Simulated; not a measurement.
**Single-point calculation of GeSi**

- system: GeSi (16 atoms in the cell)
- method: DFT, PBE, plane waves, PAW, no spin polarisation

The structure was built on a prototype by a generator; it need not be a known phase.

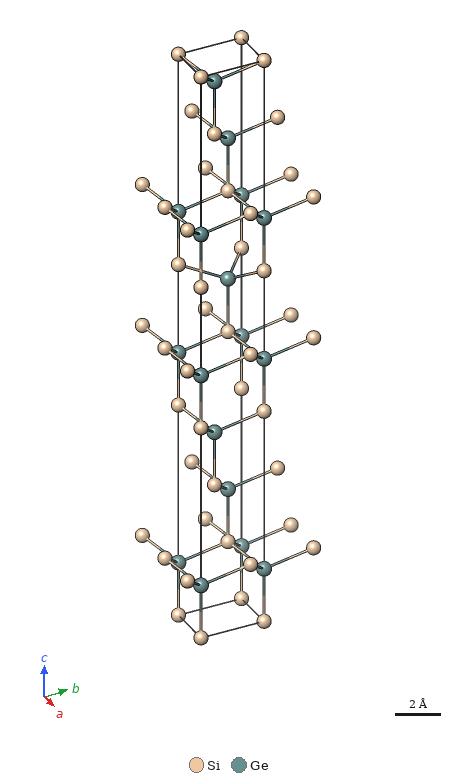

**Figure 1.** The structure (ball-and-stick view of the cell of the calculation, seen slightly off an axis; bonded neighbours outside the cell are drawn too). Near neighbours in the crystal (not all of them lie inside the picture): Si has 4 Ge at 2.42 to 2.44 Å; Ge has 4 Si at 2.42 to 2.44 Å.

### The input
```yaml
crystal:
  lattice:
    - [3.9551926297, 0.0, 0.0]
    - [-1.9775963149, 3.4252972942, 0.0]
    - [0.0, 0.0, 25.90860582]
  atoms:
    - { symbol: Si, position: [0.0, 0.0, 0.0001703316] }
    - { symbol: Ge, position: [0.0, 0.0, 0.0937478477] }
    - { symbol: Si, position: [0.3333333333, 0.6666666667, 0.1249988973] }
    - { symbol: Ge, position: [0.3333333333, 0.6666666667, 0.2185761036] }
    - { symbol: Si, position: [0.6666666667, 0.3333333333, 0.2498263091] }
    - { symbol: Ge, position: [0.6666666667, 0.3333333333, 0.3433963326] }
    - { symbol: Si, position: [0.0, 0.0, 0.3746245944] }
    - { symbol: Ge, position: [0.0, 0.0, 0.468112611] }
    - { symbol: Si, position: [0.3333333333, 0.6666666667, 0.4994865944] }
    - { symbol: Ge, position: [0.3333333333, 0.6666666667, 0.5936500746] }
    - { symbol: Si, position: [0.0, 0.0, 0.6251071445] }
    - { symbol: Ge, position: [0.0, 0.0, 0.7192884783] }
    - { symbol: Si, position: [0.3333333333, 0.6666666667, 0.750619959] }
    - { symbol: Ge, position: [0.3333333333, 0.6666666667, 0.8441221284] }
    - { symbol: Si, position: [0.6666666667, 0.3333333333, 0.8753509727] }
    - { symbol: Ge, position: [0.6666666667, 0.3333333333, 0.9689216208] }
basis:
  ecutwfc: 420
kpoints:
  mp_grid: { grid: [12, 12, 2] }
hamiltonian:
  xc: pbe
scf:
  occupations: { method: gaussian, width: 0.02 }
  initial_density: { chi_scale: 0.0 }
output:
  forces: true
  eigenvalues: true
  stress: true
```

Hardware: 1 thread of Arm Neoverse V2, 112 GiB of memory available, shared host.

Run as:
```bash
dft run input.yaml --threads 1 --pin off --max-ram 2560MiB --backend cpu --events-out ev --progress --plain --runs-dir out
```

### Output
```
Engine: dft, aarch64-unknown-linux-gnu
Pseudopotentials: kind: paw
Pseudopotential: Si, paw, valence charge 4, recommended cutoff 420 eV (normal), Si.paw
Pseudopotential: Ge, paw, valence charge 14, recommended cutoff 420 eV (normal), Ge.paw
Functional definition: PBE
  parameter kappa = 0.804
  parameter beta = 0.06672455060314922
  exchange = pbe_x(kappa = kappa, mu = beta*pi^2/3)
  correlation = pbe_c(beta = beta)
Crystal: 16 atoms, lattice volume = 351.002 Å³
Basis set: ecut = 420 eV, 6951 PW (Γ), exchange–correlation on 54×54×360 points (8 copies of the dense FFT grid, shifted against one another)
Bands: 88, of which v1, the nominal top of the filled ones, is band 72 counted from 1 (71 counted from 0)
Symmetry: 6 space group operations
Space group: P3m1 (ITA 156), of the structure as read, at distance tolerance 7.1e-5 Å
k-points: 38 of 288 (time reversal used)
Non-local potential: Si, projectors of the file, l = 0: 2, l = 1: 2, l = 2: 2
Non-local potential: Ge, projectors of the file, l = 0: 2, l = 1: 2, l = 2: 3, l = 3: 1
PAW form: soft (Blöchl's): semilocal exchange-correlation on the pseudo side does not see the compensation charge
PAW one-centre angular grid: Si, 110 points (default); XC on 64 Gauss nodes
PAW one-centre angular grid: Ge, 590 points (default); XC on 64 Gauss nodes
Initial density: superposition of atomic densities (chi_scale 0, normalization cell)
Initial wavefunctions: pseudopotential atomic-orbital guess
Functional: x = pbe(κ = 0.804, μ = 0.2195149727645171), c = pbe(β = 0.06672455060314922)
SCF iter   1: F=—  HF=-39446.596999 eV  |F-HF|=—  |Δ(HF+E_count)|=         —  Δρ=3.86e-2  dr2=4.56e0  ethr=3.10e-3  ⟨swp⟩=6.0  Hψ=12780  notcnv=0  defer=15
preconditioner: auto → Resta (q_TF=auto, 2.352 Å⁻¹)  ε∞=4.9  [insulator: Δε(μ)=0.684 eV  Ē_g=8.049 eV  σ=0.020 eV  W_gap=1.00  n_scr=96 (ndim 8)  ℏωp=15.9 eV  f_vac=0.000  D(μ)=0.00/eV (n_scr^D=0)  ε∞_Penn≈4.9]
SCF iter   2: F=—  HF=-39446.170757 eV  |F-HF|=—  |Δ(HF+E_count)|=   4.26e-1  Δρ=2.35e-2  dr2=1.85e0  ethr=3.10e-3  ⟨swp⟩=1.0  Hψ=3876  notcnv=0  defer=19
SCF iter   3: F=—  HF=-39445.873653 eV  |F-HF|=—  |Δ(HF+E_count)|=   2.97e-1  Δρ=2.62e-3  dr2=2.67e-2  ethr=1.29e-3  ⟨swp⟩=2.7  Hψ=4262  notcnv=0  defer=274
SCF iter   4: F=—  HF=-39445.888784 eV  |F-HF|=—  |Δ(HF+E_count)|=   1.51e-2  Δρ=1.52e-3  dr2=9.20e-3  ethr=1.85e-5  ⟨swp⟩=2.0  Hψ=5992  notcnv=0  defer=158
automatic band count: iteration 4 solves 83 bands in place of 88: the levels show a gap, and the empty bands left out lie too high to hold charge; the band table lists the bands solved (type scf.n_extra_bands for more)
SCF iter   5: F=—  HF=-39445.895382 eV  |F-HF|=—  |Δ(HF+E_count)|=   6.60e-3  Δρ=4.62e-4  dr2=9.96e-4  ethr=6.39e-6  ⟨swp⟩=2.0  Hψ=5992  notcnv=0  defer=158
SCF iter   6: F=—  HF=-39445.896866 eV  |F-HF|=—  |Δ(HF+E_count)|=   1.48e-3  Δρ=9.95e-5  dr2=4.56e-5  ethr=6.92e-7  ⟨swp⟩=2.0  Hψ=4358  notcnv=0  defer=158
SCF iter   7: F=—  HF=-39445.896798 eV  |F-HF|=—  |Δ(HF+E_count)|=   6.83e-5  Δρ=2.04e-5  dr2=1.53e-6  ethr=3.17e-8  ⟨swp⟩=2.0  Hψ=5888  notcnv=0  defer=158
SCF iter   8: F=—  HF=-39445.896801 eV  |F-HF|=—  |Δ(HF+E_count)|=   2.99e-6  Δρ=9.64e-6  dr2=3.87e-7  ethr=1.06e-9  ⟨swp⟩=2.0  Hψ=5732  notcnv=0  defer=158
SCF iter   9: F=-39445.896801 eV  HF=-39445.896801 eV  |F-HF|=6.64e-8  |Δ(HF+E_count)|=   4.97e-7  Δρ=2.98e-6  dr2=5.15e-8  ethr=6.94e-11  ⟨swp⟩=11.0  Hψ=13237  notcnv=0
SCF 1 converged in 9 iterations: F = -39445.896801 eV  dr2 = 5.15e-8
  greatest PAW one-centre occupation: 0.998 electrons in one spin orbital (limit 2), on the Ge atom at site 9 (counted from 0), in its partial waves of l = 2
SCF converged after 9 iterations
Free energy (F): -39445.896801 eV
Harris-Foulkes:  -39445.896801 eV  (|F-HF|=6.64e-8)
Internal energy: -39445.896801 eV  (E = F + TS)
E sigma→0 (E₀):  -39445.896801 eV
Fermi energy:    7.469960 eV
--- Per-component energies (eV) ---
  E_band       = -1253.600351
  E_kinetic    = 1207.811787
  E_local      = -21364.276141  (includes V_loc(G=0)·N_el)
  E_nonlocal   = 3557.405516
  E_hartree    = 9381.129866
  E_xc         = -1043.105813
  E_vxc        = -887.080411  (∫ρ·V_xc dr)
  E_paw        = -20263.963657  (= ΣΔE_a)
  E_vpaw       = -2529.723651  (= ΣTr[D̂ρ^β])
  E_aug_tail   = 0.002731  (compensation charges beyond the density's cutoff)
  E_ewald      = -10920.901089
  E_smearing   = -0.000000  (= −TS)
  E_closure    = 0.000000  (closes the sum)
  Σ components = -39445.896801   (vs F -39445.896801, Δ=0.00e0)
--- Forces (eV/Å), atoms counted from 1 ---
  atom   1  Si     0.00000000     0.00000000     0.00005464
  atom   2  Ge    -0.00000000    -0.00000000    -0.00005078
  atom   3  Si     0.00000000     0.00000000     0.00005268
  atom   4  Ge    -0.00000000    -0.00000000    -0.00004897
  atom   5  Si     0.00000000     0.00000000     0.00011935
  atom   6  Ge    -0.00000000    -0.00000000     0.00014938
  atom   7  Si     0.00000000     0.00000000     0.00007534
  atom   8  Ge    -0.00000000    -0.00000000    -0.00002485
  atom   9  Si     0.00000000     0.00000000    -0.00001356
  atom  10  Ge     0.00000000     0.00000000     0.00019144
  atom  11  Si    -0.00000000    -0.00000000    -0.00021853
  atom  12  Ge    -0.00000000    -0.00000000    -0.00003296
  atom  13  Si     0.00000000     0.00000000     0.00005001
  atom  14  Ge    -0.00000000    -0.00000000     0.00000044
  atom  15  Si     0.00000000     0.00000000    -0.00018930
  atom  16  Ge    -0.00000000    -0.00000000    -0.00011079
  max |Σ_I F_I| component: 3.54e-6 eV/Å
--- Stress (GPa, compression-positive) ---
        0.000537       0.000000       0.000000
        0.000000       0.000537      -0.000000
        0.000000      -0.000000      -0.000590
  P = ⅓ Tr σ = 0.0002 GPa (0.002 kbar)
--- Band table (eV; the first three rows and the last of 38) ---
  k-point 0: bands = ["-17.1847", "-17.1840", "-17.1835", "-17.1835", "-17.1831", "-17.1813", "-17.1813", "-17.1806", "-17.1802", "-17.1802", "-17.1780", "-17.1780", "-17.1772", "-17.1762", "-17.1743", "-17.1743", "-17.1717", "-17.1717", "-17.1692", "-17.1662", "-17.1662", "-17.1642", "-17.1602", "-17.1602", "-17.1589", "-17.1589", "-17.1579", "-17.1579", "-17.1572", "-17.1572", "-17.1547", "-17.1547", "-17.1510", "-17.1510", "-17.1493", "-17.1493", "-17.1433", "-17.1433", "-17.1375", "-17.1375", "-5.0546", "-4.8697", "-4.8553", "-4.3107", "-4.3101", "-3.5016", "-3.4990", "-2.9576", "0.0390", "0.9543", "0.9703", "2.8918", "2.8922", "5.2103", "5.2161", "5.8441", "5.8441", "5.9675", "5.9675", "5.9888", "5.9888", "6.3500", "6.3500", "6.3519", "6.3519", "6.8461", "6.8461", "6.8916", "6.8916", "7.1137", "7.1992", "7.1992", "7.8100", "8.0063", "8.0627", "8.4214", "8.4317", "8.5194", "8.8918", "9.0429", "9.5667", "9.5667", "9.7411"]
  k-point 1: bands = ["-17.1847", "-17.1840", "-17.1835", "-17.1835", "-17.1831", "-17.1813", "-17.1813", "-17.1806", "-17.1802", "-17.1802", "-17.1780", "-17.1780", "-17.1772", "-17.1762", "-17.1743", "-17.1743", "-17.1717", "-17.1717", "-17.1692", "-17.1662", "-17.1662", "-17.1642", "-17.1602", "-17.1602", "-17.1589", "-17.1589", "-17.1579", "-17.1579", "-17.1572", "-17.1572", "-17.1547", "-17.1547", "-17.1510", "-17.1510", "-17.1493", "-17.1493", "-17.1433", "-17.1433", "-17.1375", "-17.1375", "-5.0169", "-4.9949", "-4.6317", "-4.6255", "-3.9235", "-3.9224", "-3.1300", "-3.1174", "0.2885", "0.3127", "1.8512", "1.8599", "4.0215", "4.0275", "5.8660", "5.8660", "5.8912", "5.8912", "6.1301", "6.1301", "6.1449", "6.1449", "6.3820", "6.3863", "6.5950", "6.5950", "6.6134", "6.6134", "7.0515", "7.0515", "7.1463", "7.1463", "7.8137", "7.9629", "8.1849", "8.2214", "8.6723", "8.7020", "8.8798", "9.0715", "9.6216", "9.6216", "9.7774"]
  k-point 2: bands = ["-17.1848", "-17.1843", "-17.1835", "-17.1831", "-17.1828", "-17.1813", "-17.1809", "-17.1805", "-17.1799", "-17.1797", "-17.1781", "-17.1776", "-17.1768", "-17.1759", "-17.1743", "-17.1739", "-17.1718", "-17.1713", "-17.1690", "-17.1662", "-17.1658", "-17.1639", "-17.1601", "-17.1598", "-17.1591", "-17.1589", "-17.1580", "-17.1578", "-17.1573", "-17.1571", "-17.1548", "-17.1546", "-17.1511", "-17.1509", "-17.1495", "-17.1492", "-17.1434", "-17.1431", "-17.1376", "-17.1373", "-4.9788", "-4.7941", "-4.7799", "-4.2363", "-4.2352", "-3.4277", "-3.4246", "-2.8821", "0.0643", "0.9704", "0.9868", "2.8630", "2.8646", "4.9769", "5.0411", "5.1396", "5.1821", "5.4138", "5.5323", "5.6913", "5.7018", "5.9241", "5.9679", "5.9860", "6.1556", "6.3129", "6.4508", "6.4997", "6.5219", "6.9380", "6.9829", "7.0225", "8.4281", "8.6234", "8.6851", "8.9824", "9.0195", "9.0394", "9.3005", "9.4620", "9.5737", "9.7924", "9.8193"]
  k-point 37: bands = ["-17.1853", "-17.1845", "-17.1836", "-17.1823", "-17.1794", "-17.1785", "-17.1782", "-17.1770", "-17.1761", "-17.1759", "-17.1750", "-17.1742", "-17.1731", "-17.1727", "-17.1712", "-17.1707", "-17.1697", "-17.1681", "-17.1660", "-17.1649", "-17.1628", "-17.1599", "-17.1597", "-17.1585", "-17.1582", "-17.1580", "-17.1579", "-17.1569", "-17.1568", "-17.1564", "-17.1553", "-17.1541", "-17.1513", "-17.1505", "-17.1489", "-17.1488", "-17.1430", "-17.1428", "-17.1374", "-17.1368", "-2.1328", "-2.1285", "-2.1048", "-2.1040", "-2.1022", "-2.0988", "-2.0214", "-2.0205", "-0.1592", "-0.1555", "-0.0361", "-0.0268", "-0.0247", "-0.0144", "0.1591", "0.1598", "2.5375", "2.8828", "2.9145", "2.9164", "3.0387", "3.0407", "3.1264", "3.6592", "4.2948", "4.2978", "4.5764", "4.5781", "4.6086", "4.8222", "5.0905", "5.0907", "8.6905", "8.6908", "8.9108", "8.9503", "9.8274", "9.8303", "9.8909", "9.8938", "10.5785", "10.7935", "12.0600"]
```

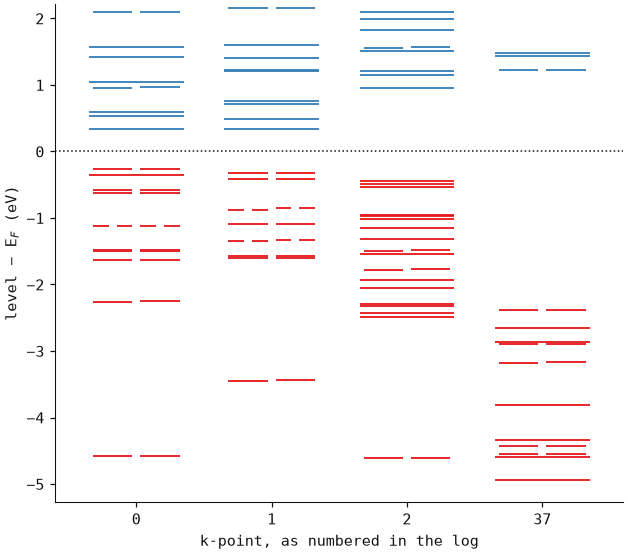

**Figure 2.** Kohn–Sham levels near the Fermi level (dotted) at the few k-points that the log prints; levels within 0.02 eV of each other stand side by side. Among these points the highest filled and lowest empty levels are 0.61 eV apart; the gap on the full mesh, 0.54 eV, has an edge at a point that isn't printed.

### Key numbers

- outcome: converged
- space group (tolerance 0.01 Å): P3m1 (156)
- electrons treated: 144
- free energy: −39445.8968 eV
- Fermi energy: 7.470 eV
- gap on the k-point mesh: 0.54 eV
- pressure: 0.00 GPa
- largest force (length of the vector): under 0.001 eV/Å
- wall time: 2.1 min
- peak memory: 1 GiB

Settings chosen away from the usual ones: scf.initial_density.chi_scale set to 0.0.
